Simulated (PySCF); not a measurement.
Br₂ClH₅Si₄

```csv
atom,x (Å),y (Å),z (Å)
Cl,2.6105,-1.0409,-1.5177
Si,1.6190,-0.4804,0.1779
Si,-0.4320,-1.6440,0.4276
Si,-1.6985,0.2511,-0.2033
Si,0.3422,1.4879,-0.2251
Br,0.4750,2.9632,1.4994
Br,0.8107,2.7921,-2.0125
H,2.6463,-0.4294,1.2193
H,-0.6175,-2.8405,-0.3976
H,-0.6862,-2.0836,1.8036
H,-2.7094,0.7821,0.7149
H,-2.3588,0.2417,-1.5127
```

Geometry: GFN2-xTB.

Computed with CAM-B3LYP/def2-SVPD, SCF density, gas phase (PySCF).

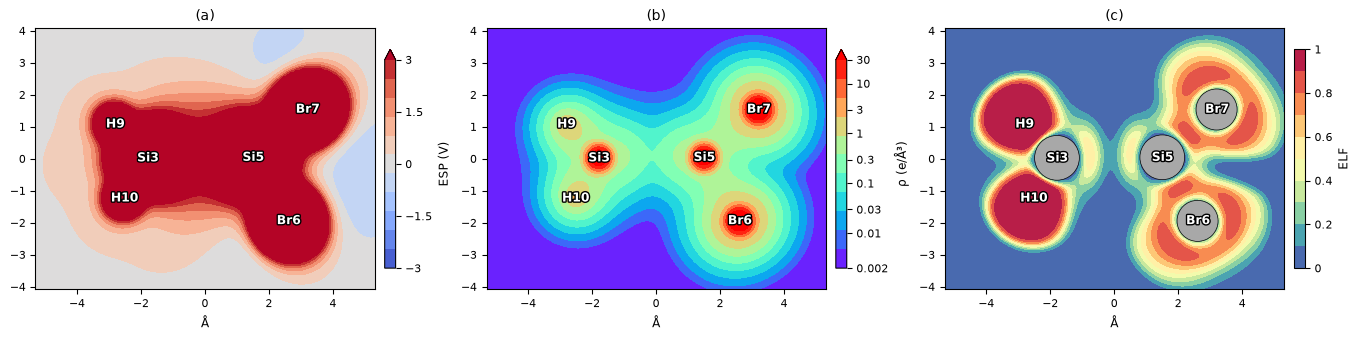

Figure 1. (a) molecular electrostatic potential; (b) electron density; (c) electron localisation function on the plane of atoms H9, Si3 and H10. Grey discs cover the atomic cores in the ELF map.

Q: What do the fields say about this system?

A:
- The section cuts through Si, Br and H sites.
- Si–Br (2.26 Å): the density is about 0.72 e/Å³ at the midpoint, with its minimum of 0.55 e/Å³ about 0.8 Å from Si; the ELF peaks at about 0.85 between the atoms; a polar covalent bond.
- Si–H (1.47 Å): ρ is about 0.79 e/Å³ halfway; the ELF climbs to about 1 towards the hydrogen, as it does in any bond to H.
- The ELF also peaks beside Br6 and Br7, away from the bonds: lone-pair regions.
- In this plane, outside the dense part of the molecule, the potential is most negative (−0.6 V) near Br7.

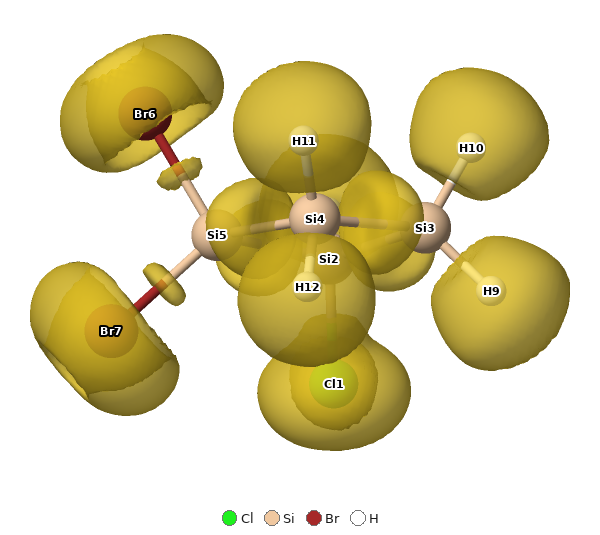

Figure 2. Isosurface of the ELF at 0.8 (yellow), seen from one side. Core shells and regions of very low density are left out.

Q: Describe the localisation domains.

A: The surface consists of two regions between bonded Br–Si atoms (shared pairs), four regions between bonded Si–Si atoms (shared pairs), five regions around hydrogen nuclei, one region on Cl in which the atom's valence shell and bonds are merged and two rings or bowls of non-bonding electrons around Br.


Si–Cl (2.04 Å): the ELF peaks at about 0.90 between the atoms; a shared but strongly polarised pair.

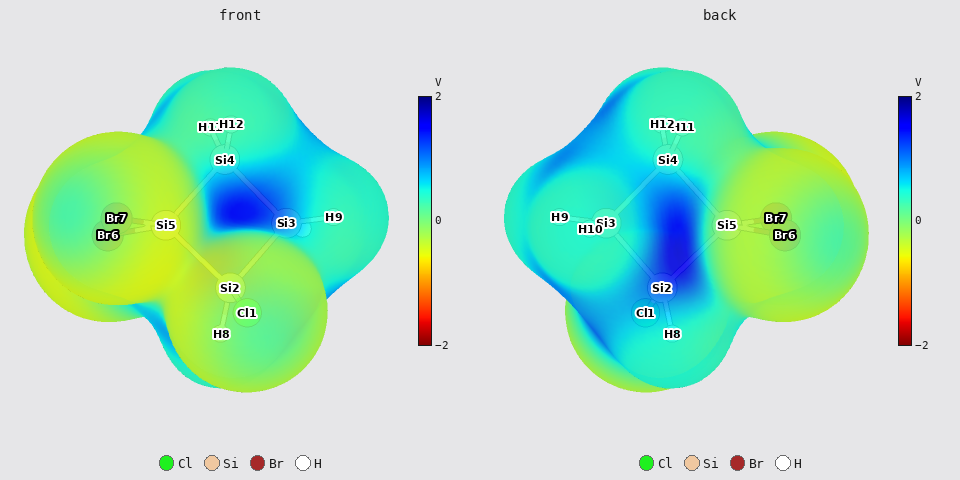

Figure 3. The molecular electrostatic potential painted on the density surface at 0.001 e/bohr³, seen from the front and from behind; the colour scale runs from red (negative) to blue (positive).

Q: Describe the electrostatic potential map.

A: The most negative region (about −0.6 V, or −14 kcal/mol for a unit charge) lies over Br6 and Br7, the most positive (about +1.5 V, or +35 kcal/mol for a unit charge) over Si2, Si3, Si4 and Si5. Br6 shows a σ-hole: about +0.2 V at the tip opposite its bond, against about −0.3 V, or −7 kcal/mol for a unit charge on its flanks. Br7 shows a σ-hole: about +0.2 V at the tip opposite its bond, against about −0.4 V, or −9 kcal/mol for a unit charge on its flanks.

Time and hardware: the TDDFT CAM-B3LYP/def2-SVPD run behind this (12 atoms in its input) needed 3 min on one thread of Arm Neoverse N1, with a peak memory of 1.2 GiB. The host was shared with other jobs, which can slow a run.
